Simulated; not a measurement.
## How the conductance of Ti/MgO/Al changes with thickness

Aim: the conductance of Ti/MgO/Al junctions as the barrier thickens. The lower electrode is Ti hcp(0001), the upper one Al fcc(111); the barrier is MgO rock salt(111) (O and Mg faces). In the first transport cell, after relaxation, the nearest pair of electrode and barrier is Ti–O at 1.83 Å, along the normal, at the lower face and Al–Mg at 2.95 Å, at a slant, at the upper one. All share a net of side 2.93 Å, which strains the lower electrode by +0.0 %, the upper one by +2.6 % and the barrier by -2.5 %, against typed lattice constants near PBE's. The first steps treat the bulk electrodes alone.

Program: an electronic-structure code. Level of theory: PBE DFT, plane waves, PAW files, in the first sound run; inputs show where later runs differ. Results are calculated unless marked as measured.

## Step 1: The structure

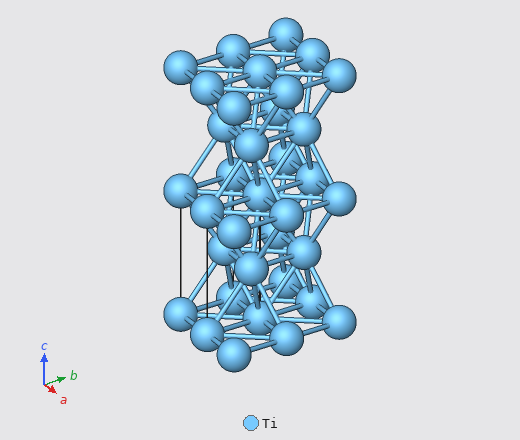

Start, viewed slightly off an axis; titanium blue. 2×2×2 cells are drawn. Some periodic images of atoms are drawn too.

Coordinates:

```cif
data_structure
_symmetry_space_group_name_H-M 'P6_3/mmc'
_symmetry_Int_Tables_number 194
_cell_length_a 2.9300
_cell_length_b 2.9300
_cell_length_c 4.6500
_cell_angle_alpha 90.000
_cell_angle_beta 90.000
_cell_angle_gamma 120.000
_cell_volume 34.57
loop_
_atom_site_label
_atom_site_type_symbol
_atom_site_symmetry_multiplicity
_atom_site_Wyckoff_symbol
_atom_site_fract_x
_atom_site_fract_y
_atom_site_fract_z
_atom_site_occupancy
Ti1 Ti 2 d 0.33333 0.66667 0.75000 1
```

## Step 2: Layer spacing of the electrode, 2 atoms, electrode Ti hcp(0001)

The electrode is held to the junction's net and relaxed along the normal; its spacing is used for the ideal lead layers.

Input file input.yaml:

```yaml
crystal:
  lattice:
    - [2.93, 0.0, 0.0]
    - [-1.465, 2.5374544331, 0.0]
    - [0.0, 0.0, 4.65]
  atoms:
    - { symbol: Ti, position: [0.0, 0.0, 0.0] }
    - { symbol: Ti, position: [0.3333333333, 0.6666666667, 0.5] }
kpoints:
  mp_grid: { grid: [18, 18, 7] }
scf:
  occupations: { method: fermi_dirac, width: 0.1 }
  max_iter: 150
hamiltonian:
  xc: pbe
relax:
  f_tol: 0.01
  max_steps: 40
  cell: { fix: [a, b, angles] }
```

Run with:

```
$ dft run input.yaml --threads 4 --pin off --max-ram 12288MiB --backend cpu --events-out ev --progress --plain --runs-dir out
```

Numbers of over 12 decimals in the logs are rounded to 6 here.

The program printed:

```text
Engine: dft, x86_64-unknown-linux-gnu
Pseudopotentials: kind: paw
Pseudopotential: Ti, paw, valence charge 12, recommended cutoff 420 eV (normal), Ti.paw
Functional definition: PBE
  parameter kappa = 0.804
  parameter beta = 0.066725
  exchange = pbe_x(kappa = kappa, mu = beta*pi^2/3)
  correlation = pbe_c(beta = beta)
Crystal: 2 atoms, lattice volume = 34.572 Å³
Basis set: ecut = 420 eV, 687 PW (Γ), exchange–correlation on 40×40×64 points (8 copies of the dense FFT grid, shifted against one another)
Bands: 16, of which v1, the nominal top of the filled ones, is band 12 counted from 1 (11 counted from 0)
Symmetry: 24 space group operations
Space group: P63/mmc (ITA 194), of the structure as read, at distance tolerance 3.3e-5 Å
k-points: 148 of 2268
Non-local potential: Ti, projectors of the file, l = 0: 3, l = 1: 2, l = 2: 3, l = 3: 1
PAW form: soft (Blöchl's): semilocal exchange-correlation on the pseudo side does not see the compensation charge
PAW one-centre angular grid: Ti, 590 points (default); XC on 64 Gauss nodes
Initial density: superposition of atomic densities (neutral atoms: chi_scale 0, normalization atom), corrected by the library's trained network
Initial wavefunctions: pseudopotential atomic-orbital guess
Functional: x = pbe(κ = 0.804, μ = 0.219515), c = pbe(β = 0.066725)
SCF iter   1: F=—  HF=-4999.369218 eV  |F-HF|=—  |Δ(HF+E_count)|=         —  Δρ=4.17e-3  dr2=2.66e-3  ethr=1.77e-3  ⟨swp⟩=3.6  Hψ=9533  notcnv=0
preconditioner: auto → none  [metal: Δε(μ)=0.004 eV  Ē_g=2.849 eV  σ=0.100 eV  W_gap=0.01  n_scr=8 (ndim 8)  ℏωp=17.9 eV  f_vac=0.000  D(μ)=2.19/eV (n_scr^D=22)  sad-step TF]
SCF iter   2: F=—  HF=-4999.368698 eV  |F-HF|=—  |Δ(HF+E_count)|=   5.20e-4  Δρ=2.17e-3  dr2=7.88e-4  ethr=1.11e-5  ⟨swp⟩=1.0  Hψ=3561  notcnv=0
SCF iter   3: F=—  HF=-4999.368907 eV  |F-HF|=—  |Δ(HF+E_count)|=   2.09e-4  Δρ=2.56e-4  dr2=9.63e-6  ethr=3.28e-6  ⟨swp⟩=2.4  Hψ=3466  notcnv=0
SCF iter   4: F=—  HF=-4999.368929 eV  |F-HF|=—  |Δ(HF+E_count)|=   2.17e-5  Δρ=7.72e-5  dr2=1.78e-6  ethr=4.01e-8  ⟨swp⟩=2.2  Hψ=3965  notcnv=0
iter 5 did not close the SCF: its close was put off for the readings that it lacked (scf_convergence_deferred on its scf_iter line)
SCF iter   5: F=-4999.368928 eV  HF=-4999.368928 eV  |F-HF|=2.83e-9  |Δ(HF+E_count)|=   5.37e-7  Δρ=9.09e-6  dr2=1.75e-8  ethr=7.41e-9  ⟨swp⟩=2.2  Hψ=3796  notcnv=0
SCF iter   6: F=-4999.368928 eV  HF=-4999.368928 eV  |F-HF|=9.09e-12  |Δ(HF+E_count)|=   7.01e-9  Δρ=7.11e-7  dr2=1.03e-10  ethr=7.28e-11  ⟨swp⟩=1.9  Hψ=7194  notcnv=0
SCF 1 converged in 6 iterations: F = -4999.368928 eV  dr2 = 1.03e-10
  greatest PAW one-centre occupation: 0.999 electrons in one spin orbital (limit 2), on the Ti atom at site 1 (counted from 0), in its partial waves of l = 0
relax step   1: F+E_penalty+E_count = -4999.36892825 eV  Δ(F+E_penalty+E_count) = +0.000e0 eV  max|allowed force component| = 1.018e-16 eV/Å  Δτ_max = 0.0000 Å  P = +0.841 GPa  Ω = 34.572 Å³  fix = [a, b, alpha, beta, gamma]  reactions: a +0.921, b +0.921 GPa  (6 SCF iters, dr2 threshold 1.00e-7 eV, accepted)
Crystal: 2 atoms, lattice volume = 34.747 Å³
Initial density: handed on by an earlier stage of this run
Initial wavefunctions: those handed on with the density
iter 1 solved again at ethr=5.50e-8 eV; its pass at ethr=3.10e-3 eV (dr2=1.32e-5 eV) is discarded
SCF iter   1: F=—  HF=-4999.369109 eV  |F-HF|=—  |Δ(HF+E_count)|=         —  Δρ=2.74e-4  dr2=2.02e-5  ethr=5.50e-8  ⟨swp⟩=2.3  Hψ=16039  notcnv=0
preconditioner: auto → none  [metal: Δε(μ)=0.007 eV  Ē_g=2.829 eV  σ=0.100 eV  W_gap=0.02  n_scr=8 (ndim 8)  ℏωp=17.8 eV  f_vac=0.000  D(μ)=2.24/eV (n_scr^D=22)]
SCF iter   2: F=—  HF=-4999.369134 eV  |F-HF|=—  |Δ(HF+E_count)|=   2.51e-5  Δρ=1.12e-4  dr2=1.62e-6  ethr=5.50e-8  ⟨swp⟩=3.0  Hψ=4852  notcnv=0
iter 3 did not close the SCF: its close was put off for the readings that it lacked (scf_convergence_deferred on its scf_iter line)
SCF iter   3: F=-4999.369135 eV  HF=-4999.369135 eV  |F-HF|=8.77e-8  |Δ(HF+E_count)|=   6.88e-7  Δρ=3.18e-5  dr2=1.21e-7  ethr=6.73e-9  ⟨swp⟩=2.1  Hψ=2984  notcnv=0
iter 4 did not close the SCF: its close was put off for the readings that it lacked (scf_convergence_deferred on its scf_iter line)
SCF iter   4: F=-4999.369135 eV  HF=-4999.369135 eV  |F-HF|=1.18e-9  |Δ(HF+E_count)|=   1.13e-7  Δρ=3.66e-6  dr2=2.39e-9  ethr=5.05e-10  ⟨swp⟩=2.0  Hψ=2933  notcnv=0
iter 5 did not close the SCF: its close was put off for the readings that it lacked (scf_convergence_deferred on its scf_iter line)
SCF iter   5: F=-4999.369135 eV  HF=-4999.369135 eV  |F-HF|=3.00e-11  |Δ(HF+E_count)|=   1.54e-9  Δρ=4.50e-7  dr2=4.98e-11  ethr=9.97e-12  ⟨swp⟩=2.1  Hψ=3149  notcnv=0
SCF iter   6: F=-4999.369135 eV  HF=-4999.369135 eV  |F-HF|=9.09e-13  |Δ(HF+E_count)|=  1.64e-11  Δρ=5.37e-8  dr2=3.15e-13  ethr=1.00e-12  ⟨swp⟩=1.0  Hψ=5337  notcnv=0
SCF 2 converged in 6 iterations: F = -4999.369135 eV  dr2 = 3.15e-13
relax step   2: F+E_penalty+E_count = -4999.36913506 eV  Δ(F+E_penalty+E_count) = -2.068e-4 eV  max|allowed force component| = 1.295e-16 eV/Å  Δτ_max = 0.0000 Å  P = +0.265 GPa  Ω = 34.747 Å³  energy of the carried Pulay correction = -1.641e-5 eV  fix = [a, b, alpha, beta, gamma]  reactions: a +0.532, b +0.532 GPa  (6 SCF iters, dr2 threshold 2.00e-7 eV, accepted)
Crystal: 2 atoms, lattice volume = 34.697 Å³
iter 1 solved again at ethr=4.68e-9 eV; its pass at ethr=3.10e-3 eV (dr2=1.12e-6 eV) is discarded
SCF iter   1: F=—  HF=-4999.369157 eV  |F-HF|=—  |Δ(HF+E_count)|=         —  Δρ=7.73e-5  dr2=1.63e-6  ethr=4.68e-9  ⟨swp⟩=2.2  Hψ=15517  notcnv=0
preconditioner: auto → none  [metal: Δε(μ)=0.008 eV  Ē_g=2.834 eV  σ=0.100 eV  W_gap=0.02  n_scr=8 (ndim 8)  ℏωp=17.8 eV  f_vac=0.000  D(μ)=2.23/eV (n_scr^D=22)]
iter 2 did not close the SCF: its close was put off for the readings that it lacked (scf_convergence_deferred on its scf_iter line)
SCF iter   2: F=-4999.369182 eV  HF=-4999.369181 eV  |F-HF|=5.11e-8  |Δ(HF+E_count)|=   2.41e-5  Δρ=3.21e-5  dr2=1.32e-7  ethr=4.68e-9  ⟨swp⟩=3.0  Hψ=4869  notcnv=0
iter 3 did not close the SCF: its close was put off for the readings that it lacked (scf_convergence_deferred on its scf_iter line)
SCF iter   3: F=-4999.369182 eV  HF=-4999.369182 eV  |F-HF|=6.79e-9  |Δ(HF+E_count)|=   5.32e-8  Δρ=8.94e-6  dr2=9.64e-9  ethr=5.52e-10  ⟨swp⟩=2.1  Hψ=2974  notcnv=0
iter 4 did not close the SCF: its close was put off for the readings that it lacked (scf_convergence_deferred on its scf_iter line)
SCF iter   4: F=-4999.369182 eV  HF=-4999.369182 eV  |F-HF|=8.73e-11  |Δ(HF+E_count)|=   8.70e-9  Δρ=1.03e-6  dr2=1.96e-10  ethr=4.01e-11  ⟨swp⟩=2.0  Hψ=2934  notcnv=0
iter 5 did not close the SCF: its close was put off for the readings that it lacked (scf_convergence_deferred on its scf_iter line)
SCF iter   5: F=-4999.369182 eV  HF=-4999.369182 eV  |F-HF|=9.09e-13  |Δ(HF+E_count)|=  1.17e-10  Δρ=1.50e-7  dr2=5.01e-12  ethr=1.00e-12  ⟨swp⟩=2.0  Hψ=2963  notcnv=0
SCF iter   6: F=-4999.369182 eV  HF=-4999.369182 eV  |F-HF|=1.82e-12  |Δ(HF+E_count)|=  9.09e-13  Δρ=1.35e-8  dr2=2.36e-14  ethr=1.00e-12  ⟨swp⟩=1.0  Hψ=5328  notcnv=0
SCF 3 converged in 6 iterations: F = -4999.369182 eV  dr2 = 2.36e-14
relax step   3: F+E_penalty+E_count = -4999.36918156 eV  Δ(F+E_penalty+E_count) = -4.650e-5 eV  max|allowed force component| = 7.401e-17 eV/Å  Δτ_max = 0.0000 Å  P = +0.426 GPa  Ω = 34.697 Å³  energy of the carried Pulay correction = -1.178e-5 eV  fix = [a, b, alpha, beta, gamma]  reactions: a +0.641, b +0.641 GPa  (6 SCF iters, dr2 threshold 1.80e-7 eV, accepted)
Initial wavefunctions: pseudopotential atomic-orbital guess (no wavefunctions were taken with the density)
iter 1 solved again at ethr=1.03e-9 eV; its pass at ethr=3.10e-3 eV (dr2=2.48e-7 eV) is discarded
SCF iter   1: F=—  HF=-4999.369169 eV  |F-HF|=—  |Δ(HF+E_count)|=         —  Δρ=5.11e-6  dr2=1.12e-9  ethr=1.03e-9  ⟨swp⟩=3.0  Hψ=16523  notcnv=0
SCF iter   2: F=—  HF=-4999.369193 eV  |F-HF|=—  |Δ(HF+E_count)|=   2.44e-5  Δρ=2.47e-6  dr2=2.38e-10  ethr=4.68e-12  ⟨swp⟩=2.0  Hψ=4403  notcnv=0
SCF iter   3: F=—  HF=-4999.369193 eV  |F-HF|=—  |Δ(HF+E_count)|=   1.56e-9  Δρ=1.01e-6  dr2=3.58e-11  ethr=1.00e-12  ⟨swp⟩=2.7  Hψ=4144  notcnv=0
iter 4 did not close the SCF: its close was put off for the readings that it lacked (scf_convergence_deferred on its scf_iter line)
SCF iter   4: F=-4999.369193 eV  HF=-4999.369193 eV  |F-HF|=0.00e0  |Δ(HF+E_count)|=  3.21e-10  Δρ=1.27e-7  dr2=2.42e-12  ethr=1.00e-12  ⟨swp⟩=1.0  Hψ=2369  notcnv=0
iter 5 did not close the SCF: its close was put off for the readings that it lacked (scf_convergence_deferred on its scf_iter line)
SCF iter   5: F=-4999.369193 eV  HF=-4999.369193 eV  |F-HF|=9.09e-13  |Δ(HF+E_count)|=  1.82e-12  Δρ=2.48e-8  dr2=6.81e-14  ethr=1.00e-12  ⟨swp⟩=1.0  Hψ=2368  notcnv=0
iter 6 did not close the SCF: its close was put off for the readings that it lacked (scf_convergence_deferred on its scf_iter line)
SCF iter   6: F=-4999.369193 eV  HF=-4999.369193 eV  |F-HF|=0.00e0  |Δ(HF+E_count)|=    0.00e0  Δρ=7.06e-9  dr2=9.30e-15  ethr=1.00e-12  ⟨swp⟩=1.0  Hψ=2368  notcnv=0
iter 7 did not close the SCF: its close was put off for the readings that it lacked (scf_convergence_deferred on its scf_iter line)
SCF iter   7: F=-4999.369193 eV  HF=-4999.369193 eV  |F-HF|=0.00e0  |Δ(HF+E_count)|=    0.00e0  Δρ=1.80e-9  dr2=4.05e-16  ethr=1.00e-12  ⟨swp⟩=1.0  Hψ=2368  notcnv=0
SCF iter   8: F=-4999.369193 eV  HF=-4999.369193 eV  |F-HF|=1.82e-12  |Δ(HF+E_count)|=    0.00e0  Δρ=6.38e-10  dr2=6.94e-17  ethr=1.00e-12  ⟨swp⟩=1.0  Hψ=5339  notcnv=0
SCF 4 converged in 8 iterations: F = -4999.369193 eV  dr2 = 6.94e-17
relax step   4: F+E_penalty+E_count = -4999.36919299 eV  Δ(F+E_penalty+E_count) = -1.143e-5 eV  max|allowed force component| = 2.035e-16 eV/Å  Δτ_max = 0.0000 Å  P = +0.426 GPa  Ω = 34.697 Å³  fix = [a, b, alpha, beta, gamma]  reactions: a +0.640, b +0.640 GPa  stress off target by 3.30e-3 GPa on what of the cell is left free  SCF on the basis re-selected at this cell (its energy is not comparable with the rows above)  (8 SCF iters)
basis re-selected at this cell: Δ(F+E_penalty+E_count) = -1.143e-5 eV, ΔP = -0.001 GPa vs the last step (what re-selecting the basis moved, of the pressure what is left beyond the Pulay correction that the steps carried, after the strain that the cell walked since its last selection, with what the two solves' SCF thresholds leave and, on support functions, any second-order correction that the steps lacked; it is no m [...]
SCF converged after 8 iterations
Free energy (F): -4999.369193 eV
Harris-Foulkes:  -4999.369193 eV  (|F-HF|=1.82e-12)
Internal energy: -4999.292254 eV  (E = F + TS)
E sigma→0 (E₀):  -4999.330724 eV
Entropy (-TS):   -0.076938 eV (-38.469 meV/atom)
Fermi energy:    13.377879 eV
--- Per-component energies (eV) ---
  E_band       = -314.259918
  E_kinetic    = 544.848174
  E_local      = -1624.386066  (includes V_loc(G=0)·N_el)
  E_nonlocal   = 16.122929
  E_hartree    = 667.399577
  E_xc         = -194.959677
  E_vxc        = -243.907300  (∫ρ·V_xc dr)
  E_paw        = -2095.150331  (= ΣΔE_a)
  E_vpaw       = -341.737037  (= ΣTr[D̂ρ^β])
  E_aug_tail   = 0.000226  (compensation charges beyond the density's cutoff)
  E_ewald      = -2313.167088
  E_smearing   = -0.076938  (= −TS)
  E_closure    = 0.000000  (closes the sum)
  Σ components = -4999.369193   (vs F -4999.369193, Δ=0.00e0)
--- Forces (eV/Å), atoms counted from 1 ---
  atom   1  Ti    -0.00000000    -0.00000000     0.00000000
  atom   2  Ti     0.00000000     0.00000000     0.00000000
  max |Σ_I F_I| component: 3.70e-17 eV/Å
--- Stress (GPa, compression-positive) ---
        0.640248      -0.000000       0.000000
       -0.000000       0.640248       0.000000
        0.000000       0.000000      -0.003297
  P = ⅓ Tr σ = 0.4257 GPa (4.257 kbar)
--- Band table (eV; the first three rows and the last of 148) ---
  k-point 0: bands = [... 8 lower, 7.2112, 10.7119, 14.1145, 14.1858, 14.1858, 14.2646, 14.6771, 14.6771]
  k-point 1: bands = [... 8 lower, 7.3820, 10.6173, 13.8466, 14.1148, 14.1148, 14.1708, 14.5883, 14.5883]
  k-point 2: bands = [... 8 lower, 7.8742, 10.2308, 13.4446, 13.9204, 14.0321, 14.0321, 14.3848, 14.3848]
  k-point 147: bands = [... 8 lower, 12.1064, 12.1883, 12.3106, 12.3106, 13.2060, 13.2060, 14.9495, 15.2720]
--- Relaxed structure (3 steps of the walk, 3 accepted, 1 SCFs on fresh bases) ---
  F+E_penalty+E_count = -4999.36919299 eV   max|allowed force component| = 2.035e-16 eV/Å   (the final SCF, on the basis selected at the relaxed cell)
  cell:  # Å, volume = 34.6972 Å³
    - [2.930000, 0, 0.0]
    - [-1.465000, 2.537454, 0.0]
    - [0.0, 0.0, 4.666897]
  atoms:
    - { symbol: Ti, position: [9.251858539620023e-18, -5.08852219630634e-17, 0.0] }
    - { symbol: Ti, position: [0.333333, 0.666667, 0.5] }
```

Wall time 3.3 s (4 threads of Intel Xeon Platinum 8488C (Sapphire Rapids), shared host); peak memory 0.45 GiB.

Step by step:

| step | energy less that of the first step (eV) | largest force component (eV/Å) | pressure (GPa) | volume (Å³) |
| --- | --- | --- | --- | --- |
| 1 | 0.0000 | 0.0000 | 0.84 | 34.57 |
| 2 | -0.0002 | 0.0000 | 0.27 | 34.75 |
| 3 | -0.0003 | 0.0000 | 0.43 | 34.70 |
| 4* | -0.0003 | 0.0000 | 0.43 | 34.70 |

Relaxation steps marked * repeat the geometry before them on a plane-wave basis chosen anew for their cell, so energy and pressure can jump there.

The run keeps the 24 symmetry operations that it works with, so distortions that break them were not tested.

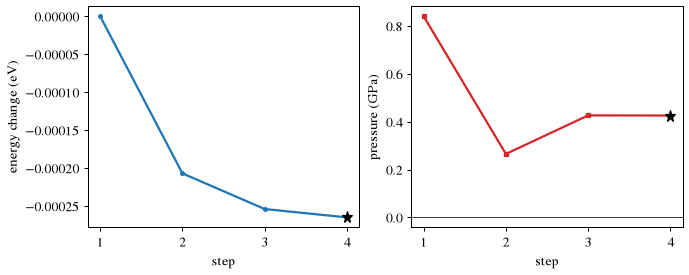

Energy and pressure along the relaxation. Stars mark steps on a basis chosen anew.

```
conventional cell, symmetrised  before  after  change
                         a (Å)   2.930  2.930  +0.0 %
                         b (Å)   2.930  2.930  +0.0 %
                         c (Å)   4.650  4.667  +0.4 %
              volume (Å³/atom)   17.29  17.35  +0.4 %
```

The relaxed structure:

```xyz
2
Lattice="2.9300 0.0000 0.0000 -1.4650 2.5375 0.0000 0.0000 0.0000 4.6669" Properties=species:S:1:pos:R:3 pbc="T T T"
Ti    0.0000    0.0000    0.0000
Ti    0.0000    1.6916    2.3334
```

Numbers from this step:

| Item | Value |
| --- | --- |
| free energy | -4999.3692 eV |
| Fermi energy | 13.38 eV |
| pressure | 0.4257 GPa |

The cell grew by 0.4 % in volume.

[end of part 1 of 6]

[Logs are printed without paths, hosts, clocks, repeated set-up lines and the standing remarks that a program may print on its own settings, such as how far it seeks lower states.]

[Hosts, paths, dates, database ids (printed as entryN), source tags and the programs' standing remarks are cut or masked in the printed files.]
